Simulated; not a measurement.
# A thicker film of CaF2 (110) from five thinner ones

In a field along its normal an insulating film takes a dipole p. Written as a length, p/(ε₀AE), it should grow by 1 − 1/ε for each ångström added.

**Method.** Plane waves with PAW datasets (the program's set soft_2), PBE; fluorite films relaxed at a bulk in-plane lattice constant near the measured one, then held in weak fields of both signs with a dipole correction (A is the cell's area, E the outer field).

```tsv
run	distance between the outer atoms (Å)	p/(ε₀AE) (Å)
4 units	5.918	4.624
5 units	7.869	5.739
6 units	9.840	6.832
7 units	11.801	7.933
9 units	15.730	10.131
12 units	21.618	?
```

**Question.** What value belongs in the row marked “?”, and how far can the other rows tell?

A least-squares line through the 5 rows shown has slope 0.5606 and intercept 1.3160; no row lies more than 0.012 Å off it. That slope means ε = 1/(1 − 0.5606) = 2.28. At 21.618 it gives 0.5606 × 21.618 + 1.3160 = 13.435 Å, beyond the rows fitted. Rounding and scatter of the rows alone allow about ±0.027 Å there.

The run itself gives 13.426 Å: a miss of −0.009 Å, or 0.1 % of the value. The length is met to within 1 %, though ε is more sensitive than the length: the two thickest films give ε = 2.27.

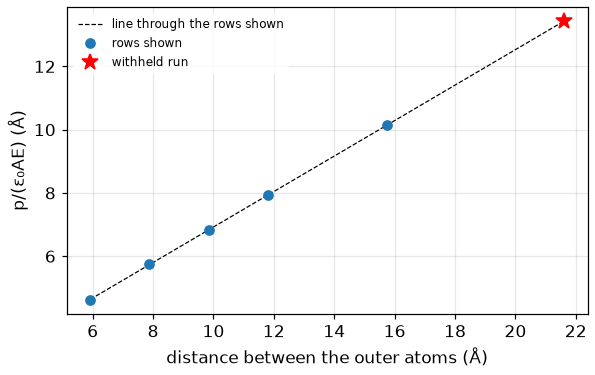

The fit and the withheld run.

**Limits.** This is the electronic response alone. A unit is one step of the cut along the normal (a plane, a pair of planes or a cell), and the layers relax along it, away from their bulk spacing where the functional's lattice constant differs from the one held.

Wall times in the study that this comes from, which may hold more runs than are used here (CaF2), all on 16 threads of Arm Neoverse V1, shared host:

| run | level | atoms | k-mesh | cutoff | runs | wall time |
| --- | --- | --- | --- | --- | --- | --- |
| relaxation of atoms | PBE | 12 to 36 | 8×6×1 | 420 eV | 12 | 17 s to 3.1 min each |
| SCF | PBE | 12 to 36 | 8×6×1 | 420 eV | 17 | 6 to 60 s each |
| SCF and DOS | PBE | 36 | 8×6×1 | 420 eV | 1 | 52 s |
| SCF and bands | PBE | 3 | 10×10×10 | 420 eV | 1 | 0.62 s |
| align-bands (post-processing) | PBE | 36 | – | – | 2 | 0.07 to 0.09 s each |
| SCF | HSE06 | 3 | 6×6×6 | 420 eV | 1 | 2 s |

[Logs are printed without paths, hosts, clocks, repeated set-up lines and the standing remarks that a program may print on its own settings, such as how far it seeks lower states.]
